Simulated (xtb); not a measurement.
## CH8GeSSi (charge +2): energy and gradient calculation

The run: energy and gradient calculation of CH8GeSSi, charge +2. Method and program: GFN1-xTB (xtb 6.7.1).

The geometry is that of the parent species in another charge or spin state. The geometry comes from this level: GFN2-xTB.

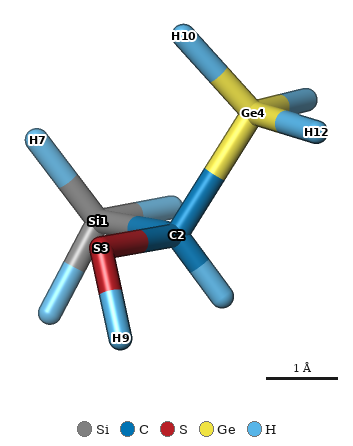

**Figure 1.** The input geometry (stick view, seen at a tilt; atoms are numbered from 1 in the order of the input). Sticks mark near contacts.

### Results in brief

| quantity | value |
| --- | --- |
| outcome | converged |
| electrons treated | 24 |
| total energy | −12.441880 hartree |
| dispersion energy | −0.005073 hartree |
| basis functions | 50 |
| largest force | 2.985 eV/Å |
| HOMO | −22.00 eV |
| LUMO | −21.61 eV |
| hardware | 1 thread of Intel Xeon @ 2.50GHz (Skylake/Cascade Lake), 64 GiB of memory available, shared host |
| peak memory | 0.07 GiB |

### Input (input.xyz)
```
12
CH8GeSSi
Si    -1.039730     1.332790    -0.409350
C     -0.193160    -0.250780     0.512790
S      0.713830     0.302860     1.905690
Ge     1.078670    -1.107200    -0.835390
H     -1.697860     0.704010    -1.551670
H     -1.929980     1.819210     0.644330
H      0.081210     2.215270    -0.718160
H     -0.983120    -0.932690     0.814890
H     -0.031190    -0.221820     2.894390
H      2.178360    -0.129620    -1.062020
H      0.270840    -1.387790    -2.055530
H      1.552140    -2.344230    -0.139960
```

Command:
```bash
xtb --grad -c 2 -u 0 --gfn 1 -- input.xyz > run.log
```

### The program's output
```
* xtb version 6.7.1
   ID    Z sym.   atoms
    1   14 Si     1
    2    6 C      2
    3   16 S      3
    4   32 Ge     4
    5    1 H      5-12

           -------------------------------------------------
          |                Calculation Setup                |
           -------------------------------------------------

          program call               : xtb --grad -c 2 -u 0 --gfn 1 -- input.xyz
          coordinate file            : input.xyz
          omp threads                :                     1

           -------------------------------------------------
          |                 G F N 1 - x T B                 |
           -------------------------------------------------

      * Hamiltonian:
        H0-scaling (s, p, d)           1.850000    2.250000    2.000000
        zeta-weighting                 0.000000
      * Dispersion:
        s8                             2.400000
        a1                             0.630000
        a2                             5.000000
        s9                             0.000000
      * Repulsion:
        kExp                           1.500000
        rExp                           1.000000
      * Coulomb:
        alpha                          2.000000
        third order                    atomic
        anisotropic                    false
      * Halogen bond correction:
        rad-scale                      1.300000
        damping                        0.440000

          ...................................................
          :                      SETUP                      :
          :.................................................:
          :  # basis functions                  50          :
          :  # atomic orbitals                  47          :
          :  # shells                           27          :
          :  # electrons                        24          :
          :  # halogen bonds                     0          :
          :  max. iterations                   250          :
          :  Hamiltonian                  GFN1-xTB          :
          :  restarted?                      false          :
          :  GBSA solvation                  false          :
          :  PC potential                    false          :
          :  electronic temp.          300.0000000     K    :
          :  accuracy                    1.0000000          :
          :  -> integral cutoff          0.2500000E+02      :
          :  -> integral neglect         0.1000000E-07      :
          :  -> SCF convergence          0.1000000E-05 Eh   :
          :  -> wf. convergence          0.2000000E-04 e    :
          :  Broyden damping             0.4000000          :
          :  net charge                          2          :
          :  unpaired electrons                  0          :
          ...................................................

 iter      E             dE          RMSdq      gap      omega  full diag
   1    -12.4552626 -0.124553E+02  0.502E+00    1.50       0.0  T
   2    -12.5159422 -0.606796E-01  0.292E+00    0.65       1.0  T
   3    -12.3999490  0.115993E+00  0.236E+00    0.10       1.0  T
   4    -12.5012658 -0.101317E+00  0.113E+00    0.77       1.0  T
   5    -12.5323931 -0.311273E-01  0.366E-01    0.53       1.0  T
   6    -12.5333186 -0.925478E-03  0.182E-01    0.48       1.0  T
   7    -12.5344860 -0.116747E-02  0.123E-01    0.38       1.0  T
   8    -12.5348464 -0.360364E-03  0.291E-02    0.40       1.0  T
   9    -12.5348511 -0.476158E-05  0.146E-02    0.40       2.0  T
  10    -12.5348506  0.588015E-06  0.107E-02    0.39       2.7  T
  11    -12.5348527 -0.216676E-05  0.425E-03    0.39       6.8  T
  12    -12.5348529 -0.184786E-06  0.182E-03    0.39      15.8  T
  13    -12.5348530 -0.530306E-07  0.357E-04    0.39      80.8  T
  14    -12.5348530 -0.178673E-08  0.106E-04    0.39     271.2  T
  15    -12.5348530 -0.164061E-09  0.142E-05    0.39    2034.0  T

   *** convergence criteria satisfied after 15 iterations ***

         #    Occupation            Energy/Eh            Energy/eV
      -------------------------------------------------------------
         1        2.0000           -1.3248315             -36.0505
       ...           ...                  ...                  ...
         6        2.0000           -0.9109016             -24.7869
         7        2.0000           -0.8862634             -24.1165
         8        2.0000           -0.8577814             -23.3414
         9        2.0000           -0.8208623             -22.3368
        10        2.0000           -0.8184112             -22.2701
        11        2.0000           -0.8137315             -22.1428
        12        1.9990           -0.8084955             -22.0003 (HOMO)
        13        0.0010           -0.7940952             -21.6084 (LUMO)
        14                         -0.6241282             -16.9834
        15                         -0.6083122             -16.5530
        16                         -0.5897531             -16.0480
        17                         -0.5847389             -15.9116
       ...                                ...                  ...
        47                          1.0292507              28.0073
      -------------------------------------------------------------
                  HL-Gap            0.0144003 Eh            0.3919 eV
             Fermi-level           -0.8012934 Eh          -21.8043 eV

 SCC (total)                   0 d,  0 h,  0 min,  0.021 sec
 SCC setup                      ...        0 min,  0.000 sec (  0.466%)
 Dispersion                     ...        0 min,  0.000 sec (  0.202%)
 classical contributions        ...        0 min,  0.000 sec (  0.095%)
 integral evaluation            ...        0 min,  0.005 sec ( 21.988%)
 iterations                     ...        0 min,  0.007 sec ( 35.122%)
 molecular gradient             ...        0 min,  0.009 sec ( 41.257%)
 printout                       ...        0 min,  0.000 sec (  0.819%)

         :::::::::::::::::::::::::::::::::::::::::::::::::::::
         ::                     SUMMARY                     ::
         :::::::::::::::::::::::::::::::::::::::::::::::::::::
         :: total energy             -12.441879833699 Eh    ::
         :: gradient norm              0.078061323057 Eh/a0 ::
         :: HOMO-LUMO gap              0.391851139959 eV    ::
         ::.................................................::
         :: SCC energy               -12.534852966208 Eh    ::
         :: -> electrostatic           0.375936757364 Eh    ::
         :: repulsion energy           0.098046196144 Eh    ::
         :: dispersion energy         -0.005073063635 Eh    ::
         :: halogen bond corr.         0.000000000000 Eh    ::
         :: add. restraining           0.000000000000 Eh    ::
         :: total charge               2.000000000006 e     ::
         :::::::::::::::::::::::::::::::::::::::::::::::::::::

           -------------------------------------------------
          |                Property Printout                |
           -------------------------------------------------

    * Orbital Energies and Occupations

         #    Occupation            Energy/Eh            Energy/eV
      -------------------------------------------------------------
         1        2.0000           -1.3248315             -36.0505
         2        2.0000           -1.0517244             -28.6189
         3        2.0000           -1.0204775             -27.7686
         4        2.0000           -0.9948997             -27.0726
         5        2.0000           -0.9655568             -26.2741
         6        2.0000           -0.9109016             -24.7869
         7        2.0000           -0.8862634             -24.1165
         8        2.0000           -0.8577814             -23.3414
         9        2.0000           -0.8208623             -22.3368
        10        2.0000           -0.8184112             -22.2701
        11        2.0000           -0.8137315             -22.1428
        12        1.9990           -0.8084955             -22.0003 (HOMO)
        13        0.0010           -0.7940952             -21.6084 (LUMO)
        14                         -0.6241282             -16.9834
        15                         -0.6083122             -16.5530
        16                         -0.5897531             -16.0480
        17                         -0.5847389             -15.9116
        18                         -0.5748236             -15.6417
        19                         -0.5706746             -15.5288
        20                         -0.5509639             -14.9925
        21                         -0.5478804             -14.9086
        22                         -0.5199495             -14.1485
        23                         -0.4985368             -13.5659
       ...                                ...                  ...
        47                          1.0292507              28.0073
      -------------------------------------------------------------
                  HL-Gap            0.0144003 Eh            0.3919 eV
             Fermi-level           -0.8012934 Eh          -21.8043 eV

  Mulliken/CM5 charges         n(s)   n(p)   n(d)
     1Si    0.57317  0.28342   1.429  1.433  0.565
     2C     0.06531  0.05775   1.257  2.677  0.000
     3S     0.14035  0.05800   1.943  3.909  0.008
     4Ge    0.46914  0.26044   1.515  1.666  0.350
     5H     0.03801  0.12397   0.962  0.000  0.000
     6H     0.05980  0.14528   0.940  0.000  0.000
     7H     0.02724  0.11365   0.973  0.000  0.000
     8H     0.13635  0.19884   0.864  0.000  0.000
     9H     0.29742  0.36427   0.703  0.000  0.000
    10H     0.03695  0.10469   0.963  0.000  0.000
    11H     0.04411  0.11143   0.956  0.000  0.000
    12H     0.11213  0.17827   0.888  0.000  0.000

Wiberg/Mayer (AO) data.
largest (>0.10) Wiberg bond orders for each atom

 ---------------------------------------------------------------------------
     #   Z sym  total        # sym  WBO       # sym  WBO       # sym  WBO
 ---------------------------------------------------------------------------
     1  14 Si   3.497 --     7 H    0.852     5 H    0.829     6 H    0.819
                             2 C    0.600     4 Ge   0.166     3 S    0.154
     2   6 C    3.606 --     3 S    1.467     8 H    0.930     1 Si   0.600
                             4 Ge   0.458
     3  16 S    2.738 --     2 C    1.467     9 H    0.884     1 Si   0.154
                             4 Ge   0.121
     4  32 Ge   3.403 --    10 H    0.872    11 H    0.855    12 H    0.760
                             2 C    0.458     1 Si   0.166     3 S    0.121
     5   1 H    0.991 --     1 Si   0.829
     6   1 H    0.984 --     1 Si   0.819
     7   1 H    0.990 --     1 Si   0.852
     8   1 H    0.981 --     2 C    0.930
     9   1 H    0.915 --     3 S    0.884
    10   1 H    0.992 --     4 Ge   0.872
    11   1 H    0.992 --     4 Ge   0.855
    12   1 H    0.979 --     4 Ge   0.760
 ---------------------------------------------------------------------------

Topologies differ in total number of bonds
Writing topology from bond orders to xtbtopo.mol

 dipole moment from electron density (au)
     X       Y       Z
  -0.2991  -0.4903   1.7210  total (Debye):    4.612

           -------------------------------------------------
          | TOTAL ENERGY              -12.441879833699 Eh   |
          | GRADIENT NORM               0.078061323057 Eh/α |
          | HOMO-LUMO GAP               0.391851139959 eV   |
           -------------------------------------------------

------------------------------------------------------------------------
------------------------------------------------------------------------
 total:
 *  cpu-time:     0 d,  0 h,  0 min,  0.030 sec
 * ratio c/w:     0.999 speedup
 SCF:
 *  cpu-time:     0 d,  0 h,  0 min,  0.021 sec
 * ratio c/w:     0.999 speedup
```

### Standard error
```
normal termination of xtb
```

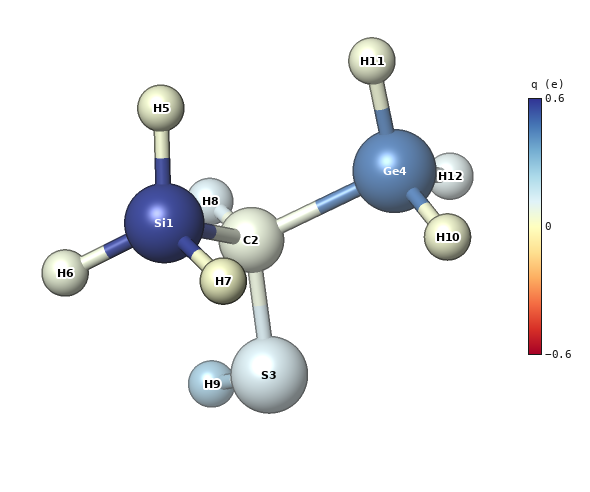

**Figure 2.** Mulliken charges, as the colour of each atom (ball-and-stick view, seen at a tilt; atoms are numbered from 1 in the order of the input). By element: Si +0.57, C +0.07, S +0.14, Ge +0.47 and H +0.03 to +0.30 e.
